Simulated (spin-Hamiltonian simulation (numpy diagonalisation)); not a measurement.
# Zeeman diagram of a phosphorus-centred radical

Levels of a spin Hamiltonian for a phosphorus-centred radical with the field along z. Spin S = 1/2; g = 2.0008, 1.9996 and 2.0002 along x, y and z; A⊥(³¹P) = 2844 MHz and A∥(³¹P) = 3153 MHz.

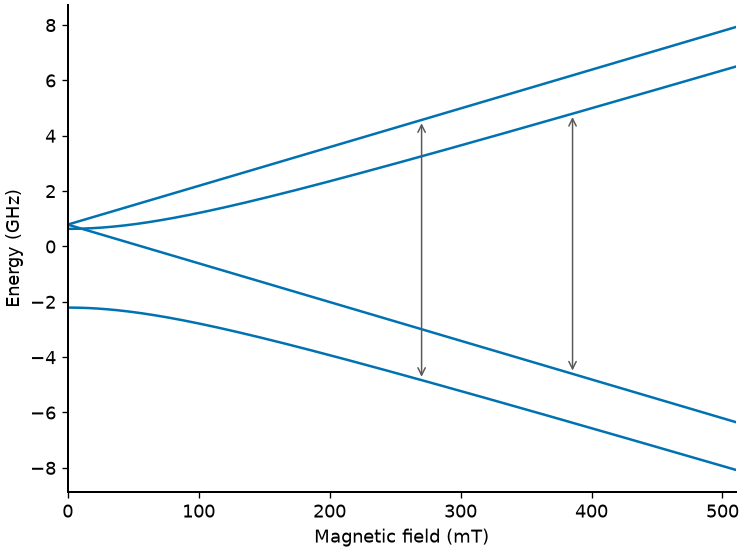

The diagram has 4 levels: 2S + 1 = 2 for the electron spin times 2I + 1 = 2 for the ³¹P nucleus. At zero field they fall into three groups between 0 and 3000 MHz above the lowest. The splitting comes from the hyperfine coupling alone. Arrows mark the allowed transitions at 9.4 GHz: 270.2 mT and 385.5 mT. Towards strong fields the slopes approach ±g μ_B/2h = ±14.0 GHz/T. Within each bundle neighbouring levels end up about |A|/2 = 1580 MHz apart, with A the hyperfine coupling along z.

Values given without a source come from calculations.
